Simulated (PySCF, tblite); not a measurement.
**C5H8FN, a cluster of ions as drawn: infrared bands, NMR shifts, interaction energy, spin-spin couplings, core binding energies and electronic excitations**

Wanted: the infrared bands, NMR shifts, interaction energy, spin-spin couplings, core binding energies and electronic excitations for `Fc1ccc[cH-]1` with `[NH4+]`.

Programs: tblite 0.8.0 and PySCF 2.14.0. All values are calculated, for the isolated system unless a continuum is named. Atoms count from 0, parts from 1.

### 1 The system as given

15 atoms, charge 0, multiplicity 1; geometry: rigid parts in contact. Parts: 1 = atoms 0–9, `Fc1ccc[cH-]1`, charge -1; 2 = atoms 10–14, `[NH4+]`, charge 1.

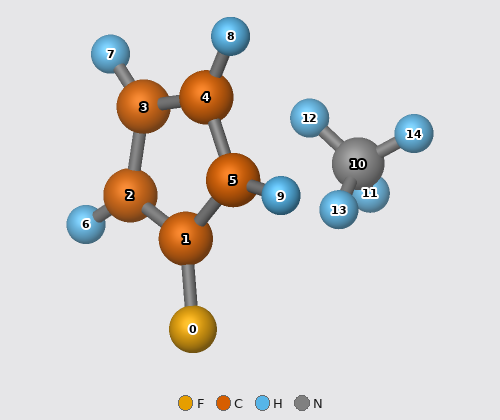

The starting geometry (fluorine amber, carbon orange, hydrogen blue, nitrogen grey), atoms numbered.

### 2 Docking the parts with GFN2-xTB

What the job is given:

```
{"job": {"kind": "dock", "xc": "GFN2-xTB", "basis": "xTB"}, "charge": 0, "multiplicity": 1, "parts": [{"atoms": "0-9", "charge": -1, "multiplicity": 1}, {"atoms": "10-14", "charge": 1, "multiplicity": 1}]}
F      2.524943     0.086539    -0.016051
C      1.127538     0.038982    -0.006460
C      0.376439    -1.115859    -0.163262
C     -0.962760    -0.722075    -0.092421
C     -1.009011     0.654065     0.104320
C      0.300455     1.139433     0.159160
H      0.755996    -2.117052    -0.309145
H     -1.817961    -1.382695    -0.178355
H     -1.906507     1.254307     0.199636
H      0.610868     2.164354     0.302578
N      0.030617     1.353650    -2.727693
H      0.447610     0.916687    -3.561690
H     -0.709464     0.742922    -2.354020
H      0.757539     1.489423    -2.011247
H     -0.373418     2.265436    -2.984037
```

Method: GFN2-xTB search for minima from random contacts, gas phase.

Launch:

```sh
OMP_NUM_THREADS=1 python cluster_run.py task.json out
```

The driver reads the jobs from task.json and runs them one after another.

The log of the run:

```text
step      E/eV     max force
  0    -606.49782    1.498
  1    -606.55758    0.972
  2    -606.60296    0.864
  3    -606.71992    0.866
  4    -606.88919    1.259
  5    -607.03681    2.085
  6    -606.85173    2.594
  7    -607.41375    2.462
  8    -607.84143    2.210
  9    -607.93409    3.419
 10    -607.99987    2.054
 11    -608.15990    1.573
 12    -608.26041    0.945
 13    -608.39229    1.238
 14    -608.48456    0.929
 15    -608.54647    0.872
 16    -608.60246    0.700
 17    -608.64372    0.593
 18    -608.67863    0.543
 19    -608.70412    0.491
 20    -608.72789    0.423
 21    -608.74852    0.307
 22    -608.76221    0.245
 23    -608.76964    0.191
 24    -608.77644    0.232
 25    -608.78530    0.235
 26    -608.79447    0.237
 27    -608.80121    0.149
 28    -608.80544    0.162
 29    -608.80824    0.153
 30    -608.81070    0.128
 31    -608.81279    0.109
 32    -608.81459    0.101
 33    -608.81640    0.110
 34    -608.81815    0.130
 35    -608.81959    0.114
 36    -608.82080    0.095
 37    -608.82199    0.100
 38    -608.82336    0.117
 39    -608.82503    0.111
 40    -608.82699    0.106
 41    -608.82908    0.108
 42    -608.83124    0.124
 43    -608.83334    0.118
 44    -608.83509    0.085
 45    -608.83646    0.111
 46    -608.83767    0.098
 47    -608.83878    0.130
 48    -608.83974    0.106
 49    -608.84069    0.080
 50    -608.84152    0.059
 51    -608.84207    0.043
 52    -608.84229    0.038
 53    -608.84258    0.039
 54    -608.84289    0.048
 55    -608.84327    0.047
 56    -608.84358    0.034
 57    -608.84382    0.036
 58    -608.84406    0.034
 59    -608.84439    0.053
 60    -608.84485    0.057
 61    -608.84533    0.055
 62    -608.84575    0.048
 63    -608.84611    0.044
 64    -608.84658    0.052
 65    -608.84735    0.064
 66    -608.84855    0.084
 67    -608.84975    0.079
 68    -608.85082    0.068
 69    -608.85152    0.068
 70    -608.85197    0.057
 71    -608.85237    0.055
 72    -608.85269    0.036
 73    -608.85295    0.039
 74    -608.85313    0.035
 75    -608.85337    0.032
 76    -608.85365    0.042
 77    -608.85387    0.048
 78    -608.85410    0.060
 79    -608.85430    0.053
 80    -608.85453    0.038
 81    -608.85477    0.033
 82    -608.85501    0.045
 83    -608.85527    0.043
 84    -608.85550    0.037
 85    -608.85572    0.037
 86    -608.85600    0.053
 87    -608.85641    0.073
 88    -608.85683    0.066
 89    -608.85725    0.063
 90    -608.85767    0.071
 91    -608.85810    0.106
 92    -608.85848    0.085
 93    -608.85885    0.071
 94    -608.85917    0.040
 95    -608.85948    0.051
 96    -608.85971    0.030
 97    -608.85998    0.053
 98    -608.86020    0.037
 99    -608.86057    0.053
100    -608.86104    0.068
101    -608.86167    0.098
102    -608.86247    0.084
103    -608.86392    0.076
104    -608.86477    0.081
105    -608.86725    0.110
106    -608.86994    0.134
107    -608.87322    0.122
108    -608.87584    0.156
109    -608.87252    0.328
110    -608.87873    0.118
111    -608.87961    0.121
112    -608.88134    0.136
113    -608.88246    0.119
114    -608.88325    0.137
115    -608.88400    0.100
116    -608.88451    0.111
117    -608.88521    0.104
118    -608.88567    0.066
119    -608.88624    0.060
120    -608.88711    0.082
121    -608.88758    0.070
122    -608.88819    0.104
123    -608.88883    0.053
124    -608.88926    0.095
125    -608.88963    0.071
126    -608.88992    0.074
127    -608.89020    0.033
128    -608.89028    0.085
129    -608.89043    0.034
130    -608.89051    0.031
131    -608.89069    0.030
132    -608.89073    0.018
133    -608.89077    0.016
134    -608.89080    0.015

distinct minima (kcal/mol above the one taken): 0.00 8.61
by PBE0-D3(BJ)/def2-SVP single points: 0.00 8.28
binding energy -152.534 kcal/mol
```

Relaxation path:

```tsv
step	energy from step 0 (eV)	largest force (eV/Å)
0	0.0000	1.4975
5	-0.5390	2.0853
10	-1.5020	2.0543
15	-2.0486	0.8721
20	-2.2301	0.4223
25	-2.2875	0.2348
30	-2.3129	0.1284
35	-2.3218	0.1135
40	-2.3292	0.1058
45	-2.3386	0.1112
50	-2.3437	0.0592
55	-2.3454	0.0471
60	-2.3470	0.0573
65	-2.3495	0.0633
70	-2.3542	0.0569
75	-2.3555	0.0315
80	-2.3567	0.0385
85	-2.3579	0.0372
90	-2.3598	0.0713
95	-2.3617	0.0515
100	-2.3632	0.0684
105	-2.3694	0.1104
110	-2.3809	0.1184
115	-2.3862	0.1006
120	-2.3893	0.0828
125	-2.3918	0.0710
130	-2.3927	0.0305
134	-2.3930	0.0151
```

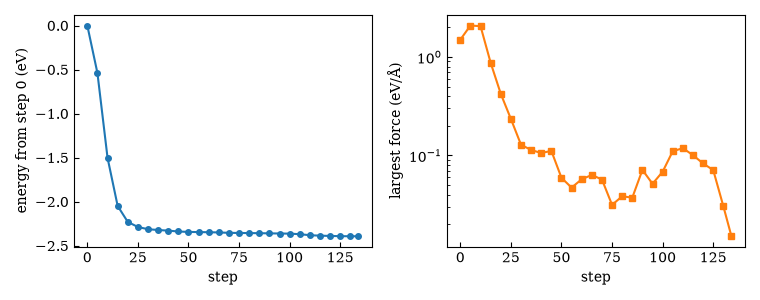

Energy and force, step by step.

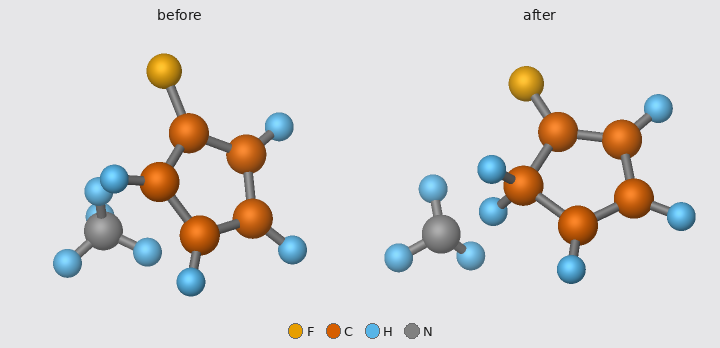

The geometry before (left) and after (right).

Close pairs (by a distance rule), those that changed most:

```tsv
bond	before (Å)	after (Å)	change (Å)
C5–H13	2.245	1.101	-1.145
N10–H13	1.030	2.049	+1.020
C1–C5	1.387	1.486	+0.100
C4–C5	1.398	1.490	+0.092
F0–C1	1.398	1.345	-0.053
C3–C4	1.391	1.342	-0.049
C2–C3	1.398	1.447	+0.049
C1–C2	1.387	1.339	-0.048
```

Bonds of the start that broke: N10–H13.

Bonds that formed: C5–H13.

Contacts between the parts in the structure taken on (a selection, picked against the atoms' radii; other short pairs can be missing):

```tsv
atoms	distance (Å)	kind (by distance and angle)	angle (°)
C5···H13	1.10	bonding distance	–
```

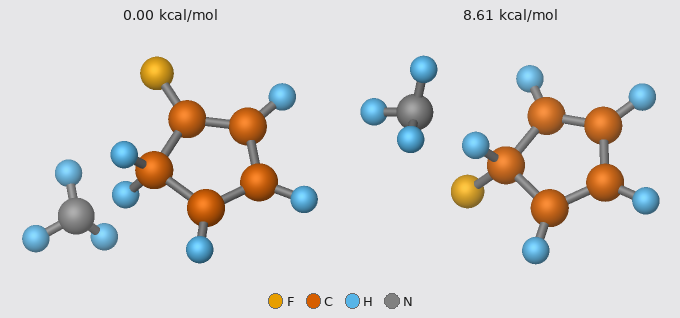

The minima found from 4 starts, with xTB energies counted from the lowest.

### 3 Infrared spectrum: GFN2-xTB

What the job is given:

```
{"job": {"kind": "ir", "xc": "GFN2-xTB", "basis": "xTB"}, "charge": 0, "multiplicity": 1, "parts": [{"atoms": "0-9", "charge": -1, "multiplicity": 1}, {"atoms": "10-14", "charge": 1, "multiplicity": 1}]}
F      2.253530    -0.098678    -0.861672
C      1.021393    -0.158429    -0.325502
C      0.417583    -1.238449     0.186171
C     -0.896128    -0.825271     0.629536
C     -1.072821     0.480941     0.379869
C      0.142177     1.038982    -0.277414
H      0.816957    -2.231618     0.268262
H     -1.601495    -1.494816     1.088065
H     -1.944289     1.070640     0.595555
H      0.586823     1.865489     0.278133
N      0.058008     1.750912    -3.310155
H      1.034382     1.511288    -3.439542
H     -0.494254     1.048731    -3.787804
H     -0.064063     1.409449    -1.293010
H     -0.104920     2.638947    -3.769177
```

Level: GFN2-xTB harmonic vibrations, gas phase.

The log of the run:

```text
mode    cm-1     km/mol
  1      21.5      8.17
  2      41.6      4.09
  3      46.8      0.88
  4     144.7     25.79
  5     179.8     51.80
  6     232.6     48.02
  7     275.3     26.38
  8     375.1      9.69
  9     413.5     12.04
 10     502.3      1.66
 11     593.3     24.98
 12     732.4     35.51
 13     785.2      2.47
 14     834.6     11.20
 15     865.9      0.09
 16     905.6      0.16
 17     924.0     36.01
 18    1018.0     10.88
 19    1038.9      3.30
 20    1063.3      9.57
 21    1113.7      3.86
 22    1182.7    164.30
 23    1185.8     71.69
 24    1205.3      8.68
 25    1298.3     64.35
 26    1337.2     36.41
 27    1382.1     65.80
 28    1571.6     69.79
 29    1579.5     28.81
 30    1582.6     30.45
 31    1659.6     76.16
 32    2857.2    260.08
 33    2986.6     11.39
 34    3128.5     17.64
 35    3144.9     48.13
 36    3155.0     18.68
 37    3421.8      0.64
 38    3470.0      1.17
 39    3475.6      2.55
```

The strongest bands and the atoms that carry them:

```tsv
cm⁻¹	km/mol	atoms
1183	164.3	H11 22 %, H12 22 %, H14 21 %, N10 13 %
1186	71.7	C1 21 %, C5 13 %, H13 11 %
1382	65.8	H13 49 %, H9 39 %
1572	69.8	C4 39 %, C3 33 %, C1 16 %
1660	76.2	C1 42 %, C2 31 %, C3 12 %
2857	260.1	H13 92 %
```

Strongest bands of the parts alone (cm⁻¹, km/mol): part 1: 2984 (109), 3003 (360), 3036 (410); part 2: 1340 (311), 1340 (311), 1340 (311).

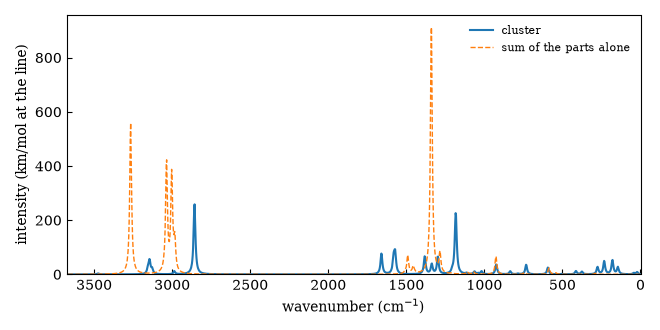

Infrared spectrum, unscaled, lines 14 cm⁻¹ wide, with the parts alone dashed.

On forming the cluster at 298.15 K and 1 atm (harmonic, kcal/mol): zero-point energy +1.36, all enthalpy terms beyond the electronic energy +1.78, −TΔS +6.27.

### 4 NMR shieldings: PBE0/pcSseg-1

Same as in step 3 but for these lines:

```diff
@@ -1,2 +1,2 @@
-{"job": {"kind": "ir", "xc": "GFN2-xTB", "basis": "xTB"}, "charge": 0, "multiplicity": 1, "parts": [{"atoms": "0-9", "charge": -1, "multiplicity": 1}, {"atoms": "10-14", "charge": 1, "multiplicity": 1}]}
+{"job": {"kind": "nmr", "xc": "PBE0", "basis": "pcSseg-1"}, "charge": 0, "multiplicity": 1, "parts": [{"atoms": "0-9", "charge": -1, "multiplicity": 1}, {"atoms": "10-14", "charge": 1, "multiplicity": 1}]}
 F      2.253530    -0.098678    -0.861672
```

With the program's defaults for keys left out, this is: GIAO PBE0/pcSseg-1 NMR shielding, non-relativistic, gas phase.

The log of the run:

```text
coarse grid: 12544 points
cycle   1  E = -349.3408272491  dE =  9.541e-01  |g| = 6.034e-01  |ddm| = 3.383e+00
cycle   2  E = -349.2973796655  dE =  4.345e-02  |g| = 7.678e-01  |ddm| = 9.931e-01
cycle   3  E = -349.4152688949  dE = -1.179e-01  |g| = 1.031e-01  |ddm| = 5.844e-01
cycle   4  E = -349.4176528367  dE = -2.384e-03  |g| = 4.245e-02  |ddm| = 1.313e-01
cycle   5  E = -349.4180569461  dE = -4.041e-04  |g| = 9.937e-03  |ddm| = 3.912e-02
cycle   6  E = -349.4180747215  dE = -1.778e-05  |g| = 4.024e-03  |ddm| = 1.082e-02
cycle   7  E = -349.4180782745  dE = -3.553e-06  |g| = 9.477e-04  |ddm| = 4.012e-03
final grid: 121616 points
cycle   8  E = -349.4622264054  dE = -3.177e-05  |g| = 9.255e-03  |ddm| = 3.224e-02
cycle   9  E = -349.4622144107  dE =  1.199e-05  |g| = 1.231e-02  |ddm| = 1.637e-02
cycle  10  E = -349.4622454961  dE = -3.109e-05  |g| = 1.301e-03  |ddm| = 9.371e-03
cycle  11  E = -349.4622457832  dE = -2.870e-07  |g| = 2.892e-04  |ddm| = 1.251e-03
cycle  12  E = -349.4622457974  dE = -1.421e-08  |g| = 1.396e-04  |ddm| = 3.319e-04
cycle  13  E = -349.4622458020  dE = -4.640e-09  |g| = 3.062e-05  |ddm| = 1.288e-04
cycle  14  E = -349.4622458022  dE = -1.934e-10  |g| = 1.071e-05  |ddm| = 3.067e-05
converged SCF energy = -349.4622458022

GIAO shielding tensors (ppm)
atom      isotropic    diamagn.    paramagn.     s11        s22        s33       span
  0 F      297.489     474.254    -176.765    177.951    280.775    433.742    255.791
  1 C        3.333     252.697    -249.363    -82.679     37.741     54.938    137.617
  2 C       75.236     256.507    -181.271     -6.928     81.715    150.920    157.848
  3 C       51.048     253.789    -202.741    -53.573     56.023    150.694    204.267
  4 C       57.244     255.616    -198.371    -50.050     65.991    155.793    205.844
  5 C      142.520     253.900    -111.379    133.660    144.837    149.065     15.405
  6 H       25.901      31.787      -5.885     24.144     24.375     29.185      5.040
  7 H       25.232      31.759      -6.528     23.953     24.089     27.653      3.700
  8 H       25.657      32.164      -6.507     24.297     25.947     26.728      2.431
  9 H       28.808      30.304      -1.496     25.123     27.097     34.205      9.081
 10 N      251.952     312.133     -60.180    229.338    259.402    267.117     37.778
 11 H       31.299      29.568       1.731     25.278     28.095     40.524     15.246
 12 H       31.332      29.547       1.785     25.561     27.618     40.818     15.256
 13 H       24.112      27.535      -3.423     15.389     18.632     38.314     22.925
 14 H       31.190      27.425       3.765     25.612     25.760     42.197     16.585

== part 1 alone, relaxed ==
coarse grid: 9000 points
cycle   1  E = -292.2564023086  dE =  1.051e+00  |g| = 6.541e-01  |ddm| = 2.996e+00
cycle   2  E = -292.2221477659  dE =  3.425e-02  |g| = 7.853e-01  |ddm| = 1.387e+00
cycle   3  E = -292.3621761911  dE = -1.400e-01  |g| = 7.903e-02  |ddm| = 7.435e-01
cycle   4  E = -292.3633400563  dE = -1.164e-03  |g| = 4.308e-02  |ddm| = 1.353e-01
cycle   5  E = -292.3638075762  dE = -4.675e-04  |g| = 3.843e-03  |ddm| = 4.542e-02
cycle   6  E = -292.3638094551  dE = -1.879e-06  |g| = 2.415e-03  |ddm| = 5.429e-03
final grid: 89136 points
cycle   7  E = -292.4056080170  dE = -1.670e-05  |g| = 1.019e-02  |ddm| = 3.222e-02
cycle   8  E = -292.4055860648  dE =  2.195e-05  |g| = 1.511e-02  |ddm| = 2.275e-02
cycle   9  E = -292.4056306877  dE = -4.462e-05  |g| = 1.067e-03  |ddm| = 1.298e-02
cycle  10  E = -292.4056309077  dE = -2.199e-07  |g| = 1.755e-04  |ddm| = 1.019e-03
cycle  11  E = -292.4056309123  dE = -4.577e-09  |g| = 7.077e-05  |ddm| = 1.967e-04
cycle  12  E = -292.4056309134  dE = -1.107e-09  |g| = 2.660e-05  |ddm| = 9.847e-05
cycle  13  E = -292.4056309136  dE = -1.791e-10  |g| = 2.562e-06  |ddm| = 3.131e-05
converged SCF energy = -292.4056309136

GIAO shielding tensors (ppm)
atom      isotropic    diamagn.    paramagn.     s11        s22        s33       span
  0 F      358.496     475.796    -117.300    294.019    381.743    399.725    105.707
  1 C       26.964     249.956    -222.992    -13.119     40.197     53.814     66.934
  2 C      102.692     253.535    -150.842     48.354    100.257    159.466    111.113
  3 C       93.140     251.738    -158.597     16.196     99.061    164.164    147.968
  4 C       93.138     251.741    -158.603     16.182     99.078    164.155    147.974
  5 C      102.760     253.531    -150.771     48.465    100.275    159.539    111.075
  6 H       26.700      32.259      -5.558     24.428     26.600     29.073      4.645
  7 H       26.712      32.335      -5.623     24.149     26.272     29.717      5.568
  8 H       26.715      32.340      -5.625     24.150     26.276     29.719      5.568
  9 H       26.705      32.262      -5.556     24.432     26.601     29.083      4.652

== part 2 alone, relaxed ==
coarse grid: 3544 points
cycle   1  E = -56.8149263045  dE =  2.293e-01  |g| = 1.177e-01  |ddm| = 1.537e+00
cycle   2  E = -56.8200373677  dE = -5.111e-03  |g| = 4.619e-02  |ddm| = 1.922e-01
cycle   3  E = -56.8201691755  dE = -1.318e-04  |g| = 4.001e-02  |ddm| = 3.852e-02
cycle   4  E = -56.8204715527  dE = -3.024e-04  |g| = 5.968e-04  |ddm| = 1.745e-02
cycle   5  E = -56.8204716278  dE = -7.511e-08  |g| = 2.943e-05  |ddm| = 4.548e-04
final grid: 32480 points
cycle   6  E = -56.8201182671  dE = -8.110e-06  |g| = 6.597e-03  |ddm| = 8.535e-03
cycle   7  E = -56.8201148866  dE =  3.380e-06  |g| = 7.912e-03  |ddm| = 6.406e-03
cycle   8  E = -56.8201268305  dE = -1.194e-05  |g| = 6.185e-05  |ddm| = 3.469e-03
cycle   9  E = -56.8201268312  dE = -7.031e-10  |g| = 2.456e-06  |ddm| = 3.125e-05
converged SCF energy = -56.8201268312

GIAO shielding tensors (ppm)
atom      isotropic    diamagn.    paramagn.     s11        s22        s33       span
  0 N      230.073     313.353     -83.280    230.048    230.076    230.094      0.045
  1 H       26.120      26.081       0.039     20.812     20.813     36.734     15.922
  2 H       26.120      26.082       0.039     20.812     20.814     36.734     15.922
  3 H       26.123      26.085       0.038     20.815     20.816     36.738     15.923
  4 H       26.121      26.082       0.039     20.813     20.814     36.735     15.922
```

Wall time 47 s (1 thread of Arm Neoverse N1, shared host); peak memory 0.85 GiB.

Shifts follow as δ = σ(reference) − σ, with reference shieldings (ppm) from runs at the same level and on the same kind of geometry: ¹H TMS 31.72, ¹³C TMS 186.9, ¹⁹F CFCl3 170.9, ¹⁵N NH3 267.7. The references are single molecules in the gas phase, so shifts against H2O, NH3, PH3, H3PO4 or CFCl3 are not on the usual liquid scales and can be off by tens of ppm. Each atom is listed at this fixed geometry, with no averaging over motion; a spectrum would average atoms that exchange fast.

```tsv
atoms	σ (ppm)	δ (ppm)
C1	3.3	183.6
C3	51.0	135.9
C4	57.2	129.7
C2	75.2	111.7
C5	142.5	44.4
H13	24.11	7.61
H7	25.23	6.49
H8	25.66	6.06
H6	25.90	5.82
H9	28.81	2.91
H14	31.19	0.53
H11	31.30	0.42
H12	31.33	0.38
F0	297.5	-126.5
N10	252.0	15.8
```

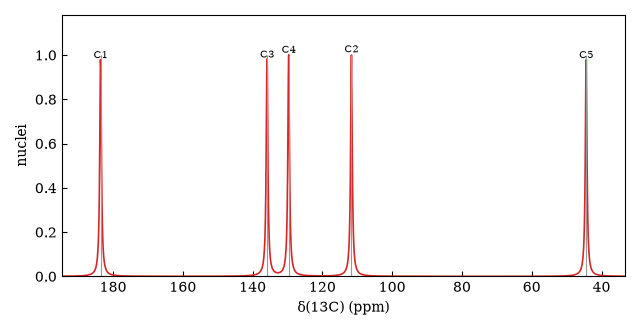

¹³C lines at the computed shifts, without couplings. Lines are broadened to a width of 0.56 ppm (Lorentzian).

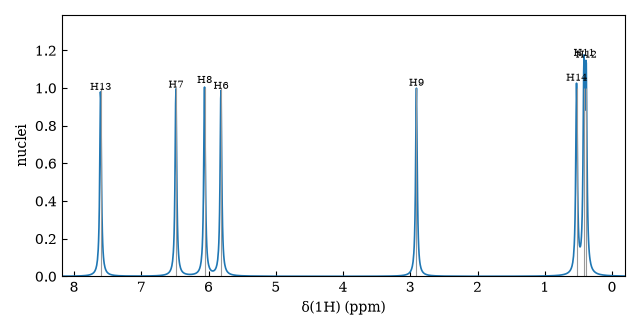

¹H lines at the computed shifts, without couplings. Lines are broadened to a width of 0.03 ppm (Lorentzian).

The run also stored atomic charges by several schemes (e):

```tsv
atoms	Mulliken	IAO	Hirshfeld	ESP fit
F0	-0.28	-0.27	-0.09	-0.20
C1	0.21	0.29	0.09	0.23
C2	-0.16	-0.24	-0.10	-0.32
C3	-0.08	-0.17	-0.07	-0.14
C4	-0.19	-0.17	-0.06	-0.36
C5	-0.19	-0.32	-0.10	0.12
N10	-0.48	-0.71	-0.26	-0.79
```

ESP fit charges:

F0 -0.20; C1 0.23; C2 -0.32; C3 -0.14; C4 -0.36; C5 0.12; H6 0.18; H7 0.16; H8 0.17; H9 0.04; N10 -0.79; H11 0.28; H12 0.30; H13 0.05; H14 0.28

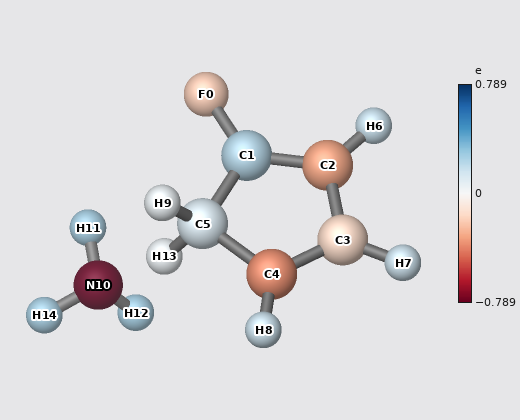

ESP fit charges, as colours on the atoms.

Mayer bond orders: F0–C1 0.94, C1–C2 1.74, C2–C3 1.09, C3–C4 1.77, C4–C5 1.05, C5–C1 1.09.

Ring of atoms C1, C2, C3, C4, C5: NICS(0) -4.6, NICS(1) -5.1, NICS(1)zz -10.0 ppm (means of both faces).

[end of part 1 of 4]
